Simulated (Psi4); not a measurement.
## Run report: SeO, polarizability calculation

SeO (Selenium monoxide), multiplicity 3, SMILES O=[Se], computed with B97-1/jun-cc-pVTZ, UKS (Psi4 1.11).

The geometry comes from this level: GFN2-xTB.

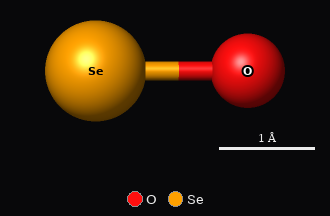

**Figure 1.** The structure as given in the input (ball-and-stick view, seen on its broad side).

The input (job.py)
```python
import psi4

psi4.set_memory(1600000000)
psi4.set_num_threads(1)
psi4.core.set_output_file('psi4.out', False)

geom = psi4.geometry("""
0 3
O      0.000000     0.000000     0.000000
Se     0.000000     0.000000     1.604210
symmetry c1
""")

psi4.set_options({
    'reference': 'uks',
    'scf_type': 'df',
})

E = psi4.properties('b97-1/jun-cc-pVTZ', properties=['dipole_polarizabilities'], molecule=geom)
print(f'b97-1/jun-cc-pVTZ energy: {E:.10f} Eh')
for k, v in sorted(psi4.core.scalar_variables().items()):
    print(f'{k:45s} {v:18.10f}')
```

Run on 1 thread of Intel Xeon (Granite Rapids), 16 GiB of memory available, shared host.

Launched with:
```bash
python job.py
```

Output
```
=> Loading Basis Set <=

    Name: JUN-CC-PVTZ
    Role: ORBITAL
    Keyword: BASIS

         ---------------------------------------------------------
                                   SCF
                              UKS Reference
                        1 Threads,   1525 MiB Core
         ---------------------------------------------------------

  ==> Geometry <==

    Molecular point group: c1
    Full point group: C_inf_v

    Geometry (in Angstrom), charge = 0, multiplicity = 3:

       Center              X                  Y                   Z               Mass
    ------------   -----------------  -----------------  -----------------  -----------------
         O            0.000000000000     0.000000000000    -1.336679839471    15.994914619570
         SE           0.000000000000     0.000000000000     0.267530160529    79.916521800000

  Running in c1 symmetry.

  Rotational constants: A = ************  B =      0.49150  C =      0.49150 [cm^-1]
  Rotational constants: A = ************  B =  14734.88179  C =  14734.88179 [MHz]
  Nuclear repulsion =   89.724039435136334

  Charge       = 0
  Multiplicity = 3
  Electrons    = 42
  Nalpha       = 22
  Nbeta        = 20

  ==> Algorithm <==

  SCF Algorithm Type is DF.
  DIIS enabled.
  MOM disabled.
  Fractional occupation disabled.
  Guess Type is SAD.
  Energy threshold   = 1.00e-06
  Density threshold  = 1.00e-06
  Integral threshold = 1.00e-12

  ==> Primary Basis <==

  Basis Set: JUN-CC-PVTZ
    Blend: JUN-CC-PVTZ
    Number of shells: 31
    Number of basis functions: 91
    Number of Cartesian functions: 104
    Spherical Harmonics?: true
    Max angular momentum: 3

  ==> DFT Potential <==

   => LibXC <=

    Version 7.1.2

   => Composite Functional: B97-1 <=

    B97-1 Hyb-GGA Exchange-Correlation Functional

    Deriv               =              1
    GGA                 =           TRUE
    Meta                =          FALSE

    Exchange Hybrid     =           TRUE
    MP2 Hybrid          =          FALSE

   => Exchange-Correlation Functionals <=

    1.0000       Becke 97-1

   => Exact (HF) Exchange <=

    0.2100               HF

   => LibXC Density Thresholds  <==

    XC_HYB_GGA_XC_B97_1:  1.00E-14

   => Molecular Quadrature <=

    Radial Scheme          =       TREUTLER
    Pruning Scheme         =           NONE
    Nuclear Scheme         =       TREUTLER

    Blocking Scheme        =         OCTREE
    BS radius alpha        =              1
    Pruning alpha          =              1
    Radial Points          =             75
    Spherical Points       =            302
    Total Points           =          44283
    Total Blocks           =            417
    Max Points             =            254
    Max Functions          =             91
    Weights Tolerance      =       1.00E-15

   => Loading Basis Set <=

    Name: (JUN-CC-PVTZ AUX)
    Role: JKFIT
    Keyword: DF_BASIS_SCF

  ==> Integral Setup <==

  DFHelper Memory: AOs need 0.023 GiB; user supplied 1.010 GiB.
  SCF_SUBTYPE=INCORE selected. In-core MEM_DF algorithm will be used.
  Using in-core AOs.

  ==> MemDFJK: Density-Fitted J/K Matrices <==

    J tasked:                   Yes
    K tasked:                   Yes
    wK tasked:                   No
    Memory [MiB]:              1033
    Algorithm:                 Core
    Schwarz Cutoff:           1E-12
    Mask sparsity (%):       0.0000
    Fitting Condition:        1E-10

   => Auxiliary Basis Set <=

  Basis Set: (JUN-CC-PVTZ AUX)
    Blend: JUN-CC-PVTZ-JKFIT
    Number of shells: 86
    Number of basis functions: 334
    Number of Cartesian functions: 430
    Spherical Harmonics?: true
    Max angular momentum: 4

  Cached 100.0% of DFT collocation blocks in 0.108 [GiB].

  Minimum eigenvalue in the overlap matrix is 8.5237252932E-04.
  Reciprocal condition number of the overlap matrix is 1.7888173045E-04.
    Using symmetric orthogonalization.

  ==> Pre-Iterations <==

  SCF Guess: Superposition of Atomic Densities via on-the-fly atomic UHF (no occupation information).

   -------------------------
    Irrep   Nso     Nmo
   -------------------------
     A         91      91
   -------------------------
    Total      91      91
   -------------------------

  ==> Iterations <==

                           Total Energy        Delta E     RMS |[F,P]|

   @DF-UKS iter SAD: -2473.97898578154400   -2.47398e+03   0.00000e+00
   @DF-UKS iter   1: -2476.16841838536129   -2.18943e+00   1.72200e-02 DIIS/ADIIS
   @DF-UKS iter   2: -2476.14532638385072    2.30920e-02   1.63865e-02 DIIS/ADIIS
   @DF-UKS iter   3: -2476.48719042190078   -3.41864e-01   6.88541e-03 DIIS/ADIIS
   @DF-UKS iter   4: -2476.63716565539062   -1.49975e-01   1.22419e-03 DIIS/ADIIS
   @DF-UKS iter   5: -2476.64156380323857   -4.39815e-03   2.02409e-04 DIIS/ADIIS
   @DF-UKS iter   6: -2476.64171321650565   -1.49413e-04   6.50965e-05 DIIS
   @DF-UKS iter   7: -2476.64173061964357   -1.74031e-05   6.85582e-06 DIIS
   @DF-UKS iter   8: -2476.64173124321178   -6.23568e-07   2.39387e-06 DIIS
   @DF-UKS iter   9: -2476.64173127716731   -3.39555e-08   2.18541e-06 DIIS
   @DF-UKS iter  10: -2476.64173129585515   -1.86878e-08   2.18836e-07 DIIS
  Energy and wave function converged.

  ==> Post-Iterations <==

   Electrons on quadrature grid:
      Nalpha   =   21.9999971518 ; deviation = -2.848e-06
      Nbeta    =   19.9999986458 ; deviation = -1.354e-06
      Ntotal   =   41.9999957976 ; deviation = -4.202e-06

   @Spin Contamination Metric:   9.799929278E-03
   @S^2 Expected:                2.000000000E+00
   @S^2 Observed:                2.009799929E+00
   @S   Expected:                1.000000000E+00
   @S   Observed:                1.000000000E+00

    Orbital Energies [Eh]
    ---------------------

    Alpha Occupied:

       1A   -453.988549     2A    -58.185906     3A    -52.215645
       4A    -52.215645     5A    -52.214809     6A    -19.208350
       7A     -7.903541     8A     -5.839220     9A     -5.838037
      10A     -5.838037    11A     -2.192708    12A     -2.189513
      13A     -2.189513    14A     -2.187721    15A     -2.187720
      16A     -1.058319    17A     -0.681231    18A     -0.433171
      19A     -0.433171    20A     -0.432790    21A     -0.260891
      22A     -0.260891

    Alpha Virtual:

      23A     -0.024715    24A      0.010681    25A      0.038817
      26A      0.038817    27A      0.073358    28A      0.120020
      29A      0.120021    30A      0.127326    31A      0.142387
      32A      0.142387    33A      0.206561    34A      0.206561
      35A      0.234268    36A      0.262940    37A      0.324894
      38A      0.324894    39A      0.342171    40A      0.450438
      41A      0.450439    42A      0.507370    43A      0.519948
      44A      0.519948    45A      0.558180    46A      0.558181
      47A      0.676764    48A      0.707448    49A      0.707448
      50A      0.812404    51A      0.876996    52A      0.876996
      53A      0.995226    54A      1.198527    55A      1.198527
      56A      1.292040    57A      1.292040    58A      1.405285
      59A      1.405285    60A      1.423134    61A      1.576747
      62A      1.576747    63A      1.612882    64A      1.636838
      65A      1.636838    66A      1.785903    67A      1.785903
      68A      1.800290    69A      1.884489    70A      1.884489
      71A      1.972945    72A      2.163246    73A      2.163246
      74A      2.460712    75A      3.699748    76A      3.766703
      77A      3.766703    78A      4.726011    79A      5.071062
      80A      5.071062    81A      5.120233    82A      5.120239
      83A      5.366871    84A      5.366871    85A      5.658948
      86A      6.468463    87A      6.468577    88A      6.626890
      89A      6.626890    90A      6.893353    91A      9.694650

    Beta Occupied:

       1A   -453.985941     2A    -58.184278     3A    -52.213696
       4A    -52.211828     5A    -52.211828     6A    -19.190186
       7A     -7.900161     8A     -5.838141     9A     -5.832081
      10A     -5.832081    11A     -2.190416    12A     -2.186254
      13A     -2.186254    14A     -2.181746    15A     -2.181745
      16A     -1.012605    17A     -0.619608    18A     -0.403124
      19A     -0.365376    20A     -0.365376

    Beta Virtual:

      21A     -0.132622    22A     -0.132622    23A     -0.008997
      24A      0.027447    25A      0.065118    26A      0.065118
      27A      0.086510    28A      0.130462    29A      0.130463
      30A      0.136083    31A      0.154762    32A      0.154762
      33A      0.214340    34A      0.214340    35A      0.245014
      36A      0.266530    37A      0.333100    38A      0.333100
      39A      0.350983    40A      0.489302    41A      0.489303
      42A      0.513794    43A      0.546246    44A      0.546246
      45A      0.573255    46A      0.573255    47A      0.700222
      48A      0.721943    49A      0.721943    50A      0.822903
      51A      0.898976    52A      0.898976    53A      1.006610
      54A      1.263239    55A      1.263239    56A      1.328632
      57A      1.328633    58A      1.427245    59A      1.427245
      60A      1.440197    61A      1.606996    62A      1.606996
      63A      1.631212    64A      1.675242    65A      1.675243
      66A      1.804234    67A      1.804234    68A      1.828048
      69A      1.922306    70A      1.922317    71A      1.987495
      72A      2.189707    73A      2.189707    74A      2.477317
      75A      3.715343    76A      3.823656    77A      3.823656
      78A      4.748198    79A      5.121061    80A      5.121061
      81A      5.154617    82A      5.154633    83A      5.394115
      84A      5.394115    85A      5.683795    86A      6.541563
      87A      6.541685    88A      6.671113    89A      6.671113
      90A      6.920042    91A      9.731119

    Final Occupation by Irrep:
              A
    DOCC [    20 ]
    SOCC [     2 ]
    NA   [    22 ]
    NB   [    20 ]

  @DF-UKS Final Energy: -2476.64173129585515

   => Energetics <=

    Nuclear Repulsion Energy =             89.7240394351363335
    One-Electron Energy =               -3624.3597005642332078
    Two-Electron Energy =                1133.8914982260048419
    DFT Exchange-Correlation Energy =     -75.8975683927632332
    Empirical Dispersion Energy =           0.0000000000000000
    VV10 Nonlocal Energy =                  0.0000000000000000
    Total Energy =                      -2476.6417312958551520

  UHF NO Occupations:
  HONO-2 :   20  A 1.9981792
  HONO-1 :   21  A 1.0000000
  HONO-0 :   22  A 1.0000000
  LUNO+0 :   23  A 0.0018208
  LUNO+1 :   24  A 0.0018208
  LUNO+2 :   25  A 0.0008778
  LUNO+3 :   26  A 0.0002623

Computation Completed

Properties will be evaluated at   0.000000,   0.000000,   0.000000 [a0]

Properties computed using the B97-1 density matrix

 Multipole Moments:

 ------------------------------------------------------------------------------------
     Multipole            Electronic (a.u.)      Nuclear  (a.u.)        Total (a.u.)
 ------------------------------------------------------------------------------------

 L = 1.  Multiply by 2.5417464519 to convert [e a0] to [Debye]
 Dipole X            :          0.0000000            0.0000000            0.0000000
 Dipole Y            :         -0.0000000            0.0000000           -0.0000000
 Dipole Z            :          3.8152193           -3.0186736            0.7965457
 Magnitude           :                                                    0.7965457

 ------------------------------------------------------------------------------------

         ---------------------------------------------------------
                       CPSCF Linear Response Solver
         ---------------------------------------------------------

   ==> Requested Responses <==

    Dipole polarizabilities

   ==> Coupled-Perturbed UKS Solver <==

    Maxiter             =         100
    Convergence         =   1.000E-06
    Number of equations =           6
   -----------------------------------------------------
     Iter   Residual RMS      Max RMS  Remain  Time [s]
   -----------------------------------------------------
    Guess      3.162e+00    4.215e+00       3         0
        1      1.047e+00    1.694e+00       3         1
        2      2.183e-01    4.328e-01       3         1
        3      4.205e-02    9.437e-02       3         2
        4      1.571e-02    3.950e-02       3         2
        5      4.765e-03    1.217e-02       3         3
        6      1.836e-03    5.165e-03       3         3
        7      3.594e-04    1.055e-03       3         4
        8      9.365e-05    2.779e-04       3         4
        9      1.809e-05    5.372e-05       1         5
       10      3.447e-06    9.780e-06       1         5
       11      6.669e-07    1.439e-06       1         6
       12      2.337e-07    1.392e-07       0         6
   -----------------------------------------------------

    Solver has converged.

   ==> Response Properties <==

    => Dipole polarizabilities <=

              X          Y          Z
    ----- ---------- ---------- ----------
      X     25.14902    0.00000   -0.00000
      Y      0.00000   25.14902   -0.00000
      Z     -0.00000    0.00000   36.49354

	total time  =         11 seconds =       0.18 minutes
```

Standard output
```
b97-1/jun-cc-pVTZ energy: -2476.6417312959 Eh
CURRENT ENERGY                                  -2476.6417312959
CURRENT REFERENCE ENERGY                        -2476.6417312959
DD SOLVATION ENERGY                                 0.0000000000
DFT FUNCTIONAL TOTAL ENERGY                     -2476.6417312959
DFT TOTAL ENERGY                                -2476.6417312959
DFT VV10 ENERGY                                     0.0000000000
DFT XC ENERGY                                     -75.8975683928
DIPOLE POLARIZABILITY XX                           25.1490218813
DIPOLE POLARIZABILITY XY                            0.0000000000
DIPOLE POLARIZABILITY XZ                           -0.0000000000
DIPOLE POLARIZABILITY YX                            0.0000000000
DIPOLE POLARIZABILITY YY                           25.1490218813
DIPOLE POLARIZABILITY YZ                           -0.0000000000
DIPOLE POLARIZABILITY ZX                           -0.0000000028
DIPOLE POLARIZABILITY ZY                            0.0000000229
DIPOLE POLARIZABILITY ZZ                           36.4935406052
GRID ELECTRONS ALPHA                               21.9999971518
GRID ELECTRONS BETA                                19.9999986458
GRID ELECTRONS TOTAL                               41.9999957976
NUCLEAR REPULSION ENERGY                           89.7240394351
ONE-ELECTRON ENERGY                             -3624.3597005642
PCM POLARIZATION ENERGY                             0.0000000000
PE ENERGY                                           0.0000000000
SCF ITERATION ENERGY                            -2476.6417312959
SCF ITERATIONS                                     10.0000000000
SCF TOTAL ENERGY                                -2476.6417312959
TWO-ELECTRON ENERGY                              1133.8914982260
XC GRID RADIAL POINTS                              75.0000000000
XC GRID SPHERICAL POINTS                          302.0000000000
XC GRID TOTAL POINTS                            44283.0000000000
```

Key numbers

- outcome: converged
- total energy: −2476.641731 hartree
- basis functions: 91
- ⟨S²⟩: 2.010
- dipole moment: 2.02 D
- wall time: 11 s
- peak memory: 0.73 GiB
